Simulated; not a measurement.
**Molecular dynamics, with input and output: BH$_{4}$Br (part 1 of 3)**

The run: molecular dynamics of BH$_{4}$Br. Method and program: RKS PBE-D4/def2-SVP.

It belongs to a series of runs on one base structure; here: dynamics from the highest image of the converged band. Figures and captions count atoms from 1; the log counts them from 0 in places.

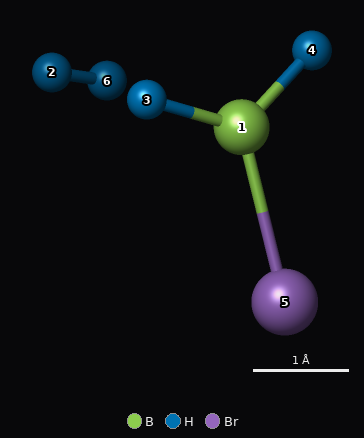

The structure as given in the input (ball-and-stick view, seen at a tilt; atoms are numbered from 1 in the order of the input). Bond lengths as drawn: B–Br 1.90 Å, B–H 1.21 Å and H–H 0.77 Å.

Key numbers:

- outcome: finished
- mean temperature over the second half: 46 K
- trajectory: 200 steps, 100 fs
- ensemble: nve
- temperature in the input: 100.0 K
- time step: 0.5 fs
- potential energy (last step): −70766.1311 eV
- mean-field energy (last step): −70766.0677 eV
- largest force (length of the vector) (last step): 0.758 eV/Å
- hardware: 1 thread of Arm Neoverse V2, 24 GiB of memory available, shared host
- wall time: 3.2 min
- peak memory: 0.11 GiB

So short a trajectory is not equilibrated.

Input file:
```yaml
crystal:
  periodic: [false, false, false]
  atoms:
    - { symbol: B, position_ang: [0.003364, -0.83534, -0.420565] }
    - { symbol: H, position_ang: [0.369577, 0.648068, 2.06718] }
    - { symbol: H, position_ang: [1.017375, -0.197319, -0.594763] }
    - { symbol: H, position_ang: [-1.113183, -0.3774, -0.513932] }
    - { symbol: Br, position_ang: [0.175082, -2.685173, -0.013519] }
    - { symbol: H, position_ang: [-0.316215, 0.361864, 2.2648] }
basis:
  gaussian: { orbitals: def2-SVP }
hamiltonian:
  xc: pbe
  dispersion: d4
md:
  timestep: 0.5
  n_steps: 200
  ensemble: nve
  temperature: 100.0
  initial_velocities: maxwell_boltzmann
  seed: 6064
```

Launch command:
```bash
dft run input.yaml --threads 1 --pin off --max-ram 2048MiB --backend cpu --events-out ev --progress --plain --runs-dir out
```

What the program printed:
```
Engine: dft, aarch64-unknown-linux-gnu
Functional definition: PBE
  parameter kappa = 0.804
  parameter beta = 0.06672455060314922
  exchange = pbe_x(kappa = kappa, mu = beta*pi^2/3)
  correlation = pbe_c(beta = beta)
731 factors; their error is unknown
mean field evaluation 1: about -70763.6987 eV, gradient 2.7e1 eV
mean field evaluation 2: about -70761.3038 eV, gradient 3.8e1 eV
mean field evaluation 4: about -70766.1467 eV, gradient 9.8e-1 eV
mean field evaluation 8: about -70766.0890 eV, gradient 7.4e-2 eV
mean field -70766.08896224 eV, -2600.6058023843 hartree, gradient 4.1e-5 eV, S^2 0.000000; 0 other end points of the search recorded, 0 dependent functions left out
the calculation of the forces begins
reference -70766.08899157 eV, -2600.6058034622 hartree; 22, 22 occupied and 44, 44 virtual orbitals, 731 factors
md step     0: t =     0.00 fs  T =   100.0 K  F+E_penalty+E_count = -70766.15326701 eV  E_kin = 0.051704 eV  conserved = -70766.10156301 eV  (23 SCF iters)
these checks for a lower state are left out or cut short: starts, cluster_reference, orbital_swaps, neighbouring_geometries, increment
731 factors; their error is unknown
mean field evaluation 16: about -70766.1475 eV, gradient 3.6e-1 eV
mean field -70766.08714195 eV, -2600.6057354900 hartree, gradient 1.6e-5 eV, S^2 0.000000; 0 other end points of the search recorded, 0 dependent functions left out
the calculation of the forces begins
reference -70766.08717129 eV, -2600.6057365683 hartree; 22, 22 occupied and 44, 44 virtual orbitals, 731 factors
md step     1: t =     0.50 fs  T =    96.6 K  F+E_penalty+E_count = -70766.15144381 eV  E_kin = 0.049948 eV  conserved = -70766.10149629 eV  (27 SCF iters)
[... from here on the SCF iterations and repeated set-up lines of each step are left out, up to the last step ...]
md step     2: t =     1.00 fs  T =    88.2 K  F+E_penalty+E_count = -70766.14690934 eV  E_kin = 0.045578 eV  conserved = -70766.10133171 eV  (26 SCF iters)
md step     3: t =     1.50 fs  T =    79.2 K  F+E_penalty+E_count = -70766.14214794 eV  E_kin = 0.040974 eV  conserved = -70766.10117440 eV  (26 SCF iters)
md step     4: t =     2.00 fs  T =    74.2 K  F+E_penalty+E_count = -70766.13952214 eV  E_kin = 0.038388 eV  conserved = -70766.10113413 eV  (20 SCF iters)
md step     5: t =     2.50 fs  T =    74.3 K  F+E_penalty+E_count = -70766.13964848 eV  E_kin = 0.038417 eV  conserved = -70766.10123138 eV  (20 SCF iters)
md step     6: t =     3.00 fs  T =    76.8 K  F+E_penalty+E_count = -70766.14109357 eV  E_kin = 0.039713 eV  conserved = -70766.10138096 eV  (19 SCF iters)
md step     7: t =     3.50 fs  T =    77.7 K  F+E_penalty+E_count = -70766.14162444 eV  E_kin = 0.040153 eV  conserved = -70766.10147139 eV  (25 SCF iters)
md step     8: t =     4.00 fs  T =    74.3 K  F+E_penalty+E_count = -70766.13986807 eV  E_kin = 0.038415 eV  conserved = -70766.10145276 eV  (26 SCF iters)
md step     9: t =     4.50 fs  T =    67.2 K  F+E_penalty+E_count = -70766.13610057 eV  E_kin = 0.034748 eV  conserved = -70766.10135279 eV  (25 SCF iters)
md step    10: t =     5.00 fs  T =    59.2 K  F+E_penalty+E_count = -70766.13186349 eV  E_kin = 0.030625 eV  conserved = -70766.10123825 eV  (20 SCF iters)
md step    11: t =     5.50 fs  T =    53.7 K  F+E_penalty+E_count = -70766.12894763 eV  E_kin = 0.027778 eV  conserved = -70766.10116977 eV  (20 SCF iters)
md step    12: t =     6.00 fs  T =    52.7 K  F+E_penalty+E_count = -70766.12843325 eV  E_kin = 0.027255 eV  conserved = -70766.10117847 eV  (20 SCF iters)
md step    13: t =     6.50 fs  T =    55.9 K  F+E_penalty+E_count = -70766.13018023 eV  E_kin = 0.028919 eV  conserved = -70766.10126154 eV  (20 SCF iters)
md step    14: t =     7.00 fs  T =    60.9 K  F+E_penalty+E_count = -70766.13287393 eV  E_kin = 0.031491 eV  conserved = -70766.10138264 eV  (26 SCF iters)
md step    15: t =     7.50 fs  T =    64.1 K  F+E_penalty+E_count = -70766.13461958 eV  E_kin = 0.033142 eV  conserved = -70766.10147747 eV  (26 SCF iters)
md step    16: t =     8.00 fs  T =    62.8 K  F+E_penalty+E_count = -70766.13395785 eV  E_kin = 0.032478 eV  conserved = -70766.10147946 eV  (26 SCF iters)
md step    17: t =     8.50 fs  T =    57.1 K  F+E_penalty+E_count = -70766.13087524 eV  E_kin = 0.029509 eV  conserved = -70766.10136618 eV  (26 SCF iters)
md step    18: t =     9.00 fs  T =    50.1 K  F+E_penalty+E_count = -70766.12710457 eV  E_kin = 0.025909 eV  conserved = -70766.10119568 eV  (20 SCF iters)
md step    19: t =     9.50 fs  T =    46.7 K  F+E_penalty+E_count = -70766.12521044 eV  E_kin = 0.024125 eV  conserved = -70766.10108517 eV  (23 SCF iters)
md step    20: t =    10.00 fs  T =    49.8 K  F+E_penalty+E_count = -70766.12684269 eV  E_kin = 0.025723 eV  conserved = -70766.10111921 eV  (19 SCF iters)
md step    21: t =    10.50 fs  T =    58.4 K  F+E_penalty+E_count = -70766.13149020 eV  E_kin = 0.030217 eV  conserved = -70766.10127360 eV  (19 SCF iters)
md step    22: t =    11.00 fs  T =    68.5 K  F+E_penalty+E_count = -70766.13683423 eV  E_kin = 0.035396 eV  conserved = -70766.10143806 eV  (19 SCF iters)
md step    23: t =    11.50 fs  T =    75.2 K  F+E_penalty+E_count = -70766.14038057 eV  E_kin = 0.038869 eV  conserved = -70766.10151110 eV  (25 SCF iters)
md step    24: t =    12.00 fs  T =    76.4 K  F+E_penalty+E_count = -70766.14099163 eV  E_kin = 0.039523 eV  conserved = -70766.10146895 eV  (25 SCF iters)
md step    25: t =    12.50 fs  T =    73.4 K  F+E_penalty+E_count = -70766.13929238 eV  E_kin = 0.037934 eV  conserved = -70766.10135790 eV  (27 SCF iters)
md step    26: t =    13.00 fs  T =    69.1 K  F+E_penalty+E_count = -70766.13699653 eV  E_kin = 0.035748 eV  conserved = -70766.10124809 eV  (27 SCF iters)
md step    27: t =    13.50 fs  T =    67.0 K  F+E_penalty+E_count = -70766.13582400 eV  E_kin = 0.034630 eV  conserved = -70766.10119390 eV  (26 SCF iters)
md step    28: t =    14.00 fs  T =    68.5 K  F+E_penalty+E_count = -70766.13663027 eV  E_kin = 0.035412 eV  conserved = -70766.10121803 eV  (26 SCF iters)
md step    29: t =    14.50 fs  T =    73.0 K  F+E_penalty+E_count = -70766.13903334 eV  E_kin = 0.037724 eV  conserved = -70766.10130938 eV  (26 SCF iters)
md step    30: t =    15.00 fs  T =    77.7 K  F+E_penalty+E_count = -70766.14159847 eV  E_kin = 0.040175 eV  conserved = -70766.10142366 eV  (26 SCF iters)
md step    31: t =    15.50 fs  T =    79.4 K  F+E_penalty+E_count = -70766.14255560 eV  E_kin = 0.041062 eV  conserved = -70766.10149351 eV  (25 SCF iters)
md step    32: t =    16.00 fs  T =    76.2 K  F+E_penalty+E_count = -70766.14084987 eV  E_kin = 0.039388 eV  conserved = -70766.10146188 eV  (25 SCF iters)
md step    33: t =    16.50 fs  T =    69.0 K  F+E_penalty+E_count = -70766.13699076 eV  E_kin = 0.035661 eV  conserved = -70766.10132958 eV  (25 SCF iters)
md step    34: t =    17.00 fs  T =    61.5 K  F+E_penalty+E_count = -70766.13299254 eV  E_kin = 0.031814 eV  conserved = -70766.10117845 eV  (26 SCF iters)
md step    35: t =    17.50 fs  T =    58.0 K  F+E_penalty+E_count = -70766.13112443 eV  E_kin = 0.030002 eV  conserved = -70766.10112194 eV  (20 SCF iters)
md step    36: t =    18.00 fs  T =    60.0 K  F+E_penalty+E_count = -70766.13222407 eV  E_kin = 0.031015 eV  conserved = -70766.10120922 eV  (19 SCF iters)
md step    37: t =    18.50 fs  T =    65.0 K  F+E_penalty+E_count = -70766.13497840 eV  E_kin = 0.033602 eV  conserved = -70766.10137659 eV  (20 SCF iters)
md step    38: t =    19.00 fs  T =    68.4 K  F+E_penalty+E_count = -70766.13686034 eV  E_kin = 0.035355 eV  conserved = -70766.10150510 eV  (26 SCF iters)
md step    39: t =    19.50 fs  T =    66.5 K  F+E_penalty+E_count = -70766.13590302 eV  E_kin = 0.034386 eV  conserved = -70766.10151670 eV  (23 SCF iters)
md step    40: t =    20.00 fs  T =    58.9 K  F+E_penalty+E_count = -70766.13189615 eV  E_kin = 0.030477 eV  conserved = -70766.10141879 eV  (26 SCF iters)
md step    41: t =    20.50 fs  T =    48.4 K  F+E_penalty+E_count = -70766.12632524 eV  E_kin = 0.025050 eV  conserved = -70766.10127567 eV  (20 SCF iters)
md step    42: t =    21.00 fs  T =    39.2 K  F+E_penalty+E_count = -70766.12140718 eV  E_kin = 0.020247 eV  conserved = -70766.10116010 eV  (20 SCF iters)
md step    43: t =    21.50 fs  T =    34.5 K  F+E_penalty+E_count = -70766.11895293 eV  E_kin = 0.017833 eV  conserved = -70766.10112025 eV  (19 SCF iters)
md step    44: t =    22.00 fs  T =    35.6 K  F+E_penalty+E_count = -70766.11959055 eV  E_kin = 0.018421 eV  conserved = -70766.10116929 eV  (19 SCF iters)
md step    45: t =    22.50 fs  T =    41.1 K  F+E_penalty+E_count = -70766.12254930 eV  E_kin = 0.021265 eV  conserved = -70766.10128445 eV  (21 SCF iters)
md step    46: t =    23.00 fs  T =    47.6 K  F+E_penalty+E_count = -70766.12603443 eV  E_kin = 0.024625 eV  conserved = -70766.10140941 eV  (26 SCF iters)
md step    47: t =    23.50 fs  T =    51.6 K  F+E_penalty+E_count = -70766.12812790 eV  E_kin = 0.026656 eV  conserved = -70766.10147153 eV  (26 SCF iters)
md step    48: t =    24.00 fs  T =    51.2 K  F+E_penalty+E_count = -70766.12790669 eV  E_kin = 0.026483 eV  conserved = -70766.10142329 eV  (26 SCF iters)
md step    49: t =    24.50 fs  T =    48.1 K  F+E_penalty+E_count = -70766.12613448 eV  E_kin = 0.024847 eV  conserved = -70766.10128790 eV  (24 SCF iters)
md step    50: t =    25.00 fs  T =    45.8 K  F+E_penalty+E_count = -70766.12486404 eV  E_kin = 0.023700 eV  conserved = -70766.10116419 eV  (21 SCF iters)
md step    51: t =    25.50 fs  T =    48.0 K  F+E_penalty+E_count = -70766.12594784 eV  E_kin = 0.024793 eV  conserved = -70766.10115489 eV  (19 SCF iters)
md step    52: t =    26.00 fs  T =    54.6 K  F+E_penalty+E_count = -70766.12951815 eV  E_kin = 0.028244 eV  conserved = -70766.10127451 eV  (20 SCF iters)
md step    53: t =    26.50 fs  T =    62.5 K  F+E_penalty+E_count = -70766.13377278 eV  E_kin = 0.032338 eV  conserved = -70766.10143447 eV  (24 SCF iters)
md step    54: t =    27.00 fs  T =    67.2 K  F+E_penalty+E_count = -70766.13628479 eV  E_kin = 0.034763 eV  conserved = -70766.10152207 eV  (24 SCF iters)
md step    55: t =    27.50 fs  T =    66.1 K  F+E_penalty+E_count = -70766.13568717 eV  E_kin = 0.034198 eV  conserved = -70766.10148908 eV  (23 SCF iters)
md step    56: t =    28.00 fs  T =    60.1 K  F+E_penalty+E_count = -70766.13244335 eV  E_kin = 0.031076 eV  conserved = -70766.10136772 eV  (23 SCF iters)
md step    57: t =    28.50 fs  T =    52.5 K  F+E_penalty+E_count = -70766.12839861 eV  E_kin = 0.027167 eV  conserved = -70766.10123122 eV  (25 SCF iters)
md step    58: t =    29.00 fs  T =    47.4 K  F+E_penalty+E_count = -70766.12566672 eV  E_kin = 0.024520 eV  conserved = -70766.10114676 eV  (20 SCF iters)
md step    59: t =    29.50 fs  T =    47.2 K  F+E_penalty+E_count = -70766.12556965 eV  E_kin = 0.024419 eV  conserved = -70766.10115019 eV  (20 SCF iters)
md step    60: t =    30.00 fs  T =    51.9 K  F+E_penalty+E_count = -70766.12805392 eV  E_kin = 0.026813 eV  conserved = -70766.10124046 eV  (23 SCF iters)
md step    61: t =    30.50 fs  T =    58.7 K  F+E_penalty+E_count = -70766.13170756 eV  E_kin = 0.030328 eV  conserved = -70766.10137986 eV  (27 SCF iters)
md step    62: t =    31.00 fs  T =    63.6 K  F+E_penalty+E_count = -70766.13437365 eV  E_kin = 0.032873 eV  conserved = -70766.10150026 eV  (25 SCF iters)
md step    63: t =    31.50 fs  T =    63.2 K  F+E_penalty+E_count = -70766.13422680 eV  E_kin = 0.032698 eV  conserved = -70766.10152880 eV  (25 SCF iters)
md step    64: t =    32.00 fs  T =    56.9 K  F+E_penalty+E_count = -70766.13087993 eV  E_kin = 0.029445 eV  conserved = -70766.10143529 eV  (25 SCF iters)
md step    65: t =    32.50 fs  T =    47.4 K  F+E_penalty+E_count = -70766.12580056 eV  E_kin = 0.024530 eV  conserved = -70766.10127068 eV  (26 SCF iters)
md step    66: t =    33.00 fs  T =    39.4 K  F+E_penalty+E_count = -70766.12149720 eV  E_kin = 0.020348 eV  conserved = -70766.10114925 eV  (20 SCF iters)
md step    67: t =    33.50 fs  T =    36.1 K  F+E_penalty+E_count = -70766.11980820 eV  E_kin = 0.018649 eV  conserved = -70766.10115889 eV  (21 SCF iters)
md step    68: t =    34.00 fs  T =    37.4 K  F+E_penalty+E_count = -70766.12059955 eV  E_kin = 0.019317 eV  conserved = -70766.10128284 eV  (21 SCF iters)
md step    69: t =    34.50 fs  T =    39.8 K  F+E_penalty+E_count = -70766.12200734 eV  E_kin = 0.020590 eV  conserved = -70766.10141752 eV  (27 SCF iters)
md step    70: t =    35.00 fs  T =    39.7 K  F+E_penalty+E_count = -70766.12197253 eV  E_kin = 0.020508 eV  conserved = -70766.10146502 eV  (27 SCF iters)
md step    71: t =    35.50 fs  T =    35.4 K  F+E_penalty+E_count = -70766.11972130 eV  E_kin = 0.018318 eV  conserved = -70766.10140354 eV  (27 SCF iters)
md step    72: t =    36.00 fs  T =    28.7 K  F+E_penalty+E_count = -70766.11614577 eV  E_kin = 0.014865 eV  conserved = -70766.10128117 eV  (20 SCF iters)
md step    73: t =    36.50 fs  T =    23.1 K  F+E_penalty+E_count = -70766.11310669 eV  E_kin = 0.011937 eV  conserved = -70766.10116989 eV  (20 SCF iters)
md step    74: t =    37.00 fs  T =    21.7 K  F+E_penalty+E_count = -70766.11232626 eV  E_kin = 0.011201 eV  conserved = -70766.10112482 eV  (19 SCF iters)
md step    75: t =    37.50 fs  T =    25.8 K  F+E_penalty+E_count = -70766.11450765 eV  E_kin = 0.013340 eV  conserved = -70766.10116746 eV  (19 SCF iters)
md step    76: t =    38.00 fs  T =    34.2 K  F+E_penalty+E_count = -70766.11898075 eV  E_kin = 0.017697 eV  conserved = -70766.10128372 eV  (21 SCF iters)
md step    77: t =    38.50 fs  T =    43.5 K  F+E_penalty+E_count = -70766.12393395 eV  E_kin = 0.022509 eV  conserved = -70766.10142502 eV  (26 SCF iters)
md step    78: t =    39.00 fs  T =    49.7 K  F+E_penalty+E_count = -70766.12719859 eV  E_kin = 0.025680 eV  conserved = -70766.10151885 eV  (27 SCF iters)
md step    79: t =    39.50 fs  T =    50.1 K  F+E_penalty+E_count = -70766.12738095 eV  E_kin = 0.025879 eV  conserved = -70766.10150202 eV  (26 SCF iters)
md step    80: t =    40.00 fs  T =    45.3 K  F+E_penalty+E_count = -70766.12480394 eV  E_kin = 0.023434 eV  conserved = -70766.10136953 eV  (23 SCF iters)
md step    81: t =    40.50 fs  T =    39.3 K  F+E_penalty+E_count = -70766.12152906 eV  E_kin = 0.020328 eV  conserved = -70766.10120121 eV  (26 SCF iters)
md step    82: t =    41.00 fs  T =    36.8 K  F+E_penalty+E_count = -70766.12012366 eV  E_kin = 0.019007 eV  conserved = -70766.10111635 eV  (20 SCF iters)
md step    83: t =    41.50 fs  T =    40.0 K  F+E_penalty+E_count = -70766.12187382 eV  E_kin = 0.020697 eV  conserved = -70766.10117695 eV  (20 SCF iters)
md step    84: t =    42.00 fs  T =    47.5 K  F+E_penalty+E_count = -70766.12586801 eV  E_kin = 0.024536 eV  conserved = -70766.10133157 eV  (20 SCF iters)
md step    85: t =    42.50 fs  T =    54.7 K  F+E_penalty+E_count = -70766.12975198 eV  E_kin = 0.028286 eV  conserved = -70766.10146564 eV  (24 SCF iters)
md step    86: t =    43.00 fs  T =    57.9 K  F+E_penalty+E_count = -70766.13144062 eV  E_kin = 0.029943 eV  conserved = -70766.10149738 eV  (23 SCF iters)
md step    87: t =    43.50 fs  T =    56.0 K  F+E_penalty+E_count = -70766.13037618 eV  E_kin = 0.028950 eV  conserved = -70766.10142657 eV  (24 SCF iters)
md step    88: t =    44.00 fs  T =    50.8 K  F+E_penalty+E_count = -70766.12758727 eV  E_kin = 0.026277 eV  conserved = -70766.10131061 eV  (24 SCF iters)
md step    89: t =    44.50 fs  T =    45.7 K  F+E_penalty+E_count = -70766.12483942 eV  E_kin = 0.023622 eV  conserved = -70766.10121694 eV  (20 SCF iters)
md step    90: t =    45.00 fs  T =    43.3 K  F+E_penalty+E_count = -70766.12358491 eV  E_kin = 0.022395 eV  conserved = -70766.10119016 eV  (20 SCF iters)
md step    91: t =    45.50 fs  T =    44.5 K  F+E_penalty+E_count = -70766.12424243 eV  E_kin = 0.023001 eV  conserved = -70766.10124178 eV  (20 SCF iters)
md step    92: t =    46.00 fs  T =    47.7 K  F+E_penalty+E_count = -70766.12600596 eV  E_kin = 0.024656 eV  conserved = -70766.10134973 eV  (24 SCF iters)
md step    93: t =    46.50 fs  T =    49.8 K  F+E_penalty+E_count = -70766.12720869 eV  E_kin = 0.025748 eV  conserved = -70766.10146024 eV  (23 SCF iters)
md step    94: t =    47.00 fs  T =    47.7 K  F+E_penalty+E_count = -70766.12618392 eV  E_kin = 0.024680 eV  conserved = -70766.10150343 eV  (23 SCF iters)
md step    95: t =    47.50 fs  T =    40.4 K  F+E_penalty+E_count = -70766.12233972 eV  E_kin = 0.020907 eV  conserved = -70766.10143316 eV  (23 SCF iters)
md step    96: t =    48.00 fs  T =    30.1 K  F+E_penalty+E_count = -70766.11682778 eV  E_kin = 0.015556 eV  conserved = -70766.10127221 eV  (24 SCF iters)
md step    97: t =    48.50 fs  T =    21.3 K  F+E_penalty+E_count = -70766.11214011 eV  E_kin = 0.011019 eV  conserved = -70766.10112095 eV  (20 SCF iters)
md step    98: t =    49.00 fs  T =    18.4 K  F+E_penalty+E_count = -70766.11058123 eV  E_kin = 0.009492 eV  conserved = -70766.10108883 eV  (20 SCF iters)
md step    99: t =    49.50 fs  T =    22.1 K  F+E_penalty+E_count = -70766.11263781 eV  E_kin = 0.011438 eV  conserved = -70766.10120009 eV  (20 SCF iters)
md step   100: t =    50.00 fs  T =    29.5 K  F+E_penalty+E_count = -70766.11662227 eV  E_kin = 0.015252 eV  conserved = -70766.10137073 eV  (20 SCF iters)
md step   101: t =    50.50 fs  T =    35.7 K  F+E_penalty+E_count = -70766.11991795 eV  E_kin = 0.018434 eV  conserved = -70766.10148382 eV  (23 SCF iters)
md step   102: t =    51.00 fs  T =    37.2 K  F+E_penalty+E_count = -70766.12073326 eV  E_kin = 0.019252 eV  conserved = -70766.10148115 eV  (25 SCF iters)
md step   103: t =    51.50 fs  T =    34.1 K  F+E_penalty+E_count = -70766.11903097 eV  E_kin = 0.017646 eV  conserved = -70766.10138482 eV  (25 SCF iters)
md step   104: t =    52.00 fs  T =    29.0 K  F+E_penalty+E_count = -70766.11624211 eV  E_kin = 0.014981 eV  conserved = -70766.10126130 eV  (20 SCF iters)
```
